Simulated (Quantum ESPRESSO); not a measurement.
# Electron bands of 1T-ZrS₂, 2 layers, AA stacking

1T-ZrS₂, 2 layers, AA stacking, a = 3.643 Å in the plane. These bands were taken from a PBE calculation by Quantum ESPRESSO. Dots are the computed points. Zero is the top of the valence band.

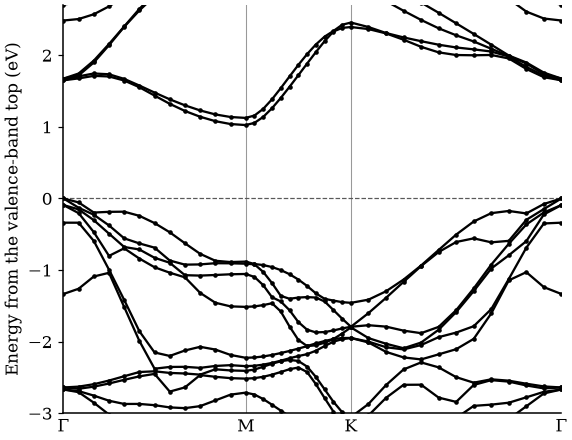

## Exercises

1. Where on the path does the valence band peak?
2. Where is the bottom of the conduction band?
3. Is the gap on this path direct, and how large is it?

## Answers

1. At Γ.
2. At M.
3. Indirect, 1.02 eV; the smallest vertical gap is 1.65 eV.

PBE as a rule gives too small a gap, so the measured one is probably larger.

Wall times in the study that this comes from, which may hold more runs than are used here (Quantum ESPRESSO's pw.x, PBE, ZrS2, 6 atoms, cutoff 40 Ry), all on 4 MPI ranks of Arm Neoverse V1, shared host:

| run | k-mesh | wall time |
| --- | --- | --- |
| SCF | 12×12×1 | 44 s |
| bands at fixed density | – | 46 s |

Each time is that of one step. Some steps read the files of earlier runs, which need not all be listed here.

[This study's Quantum ESPRESSO runs used version 7.5.]
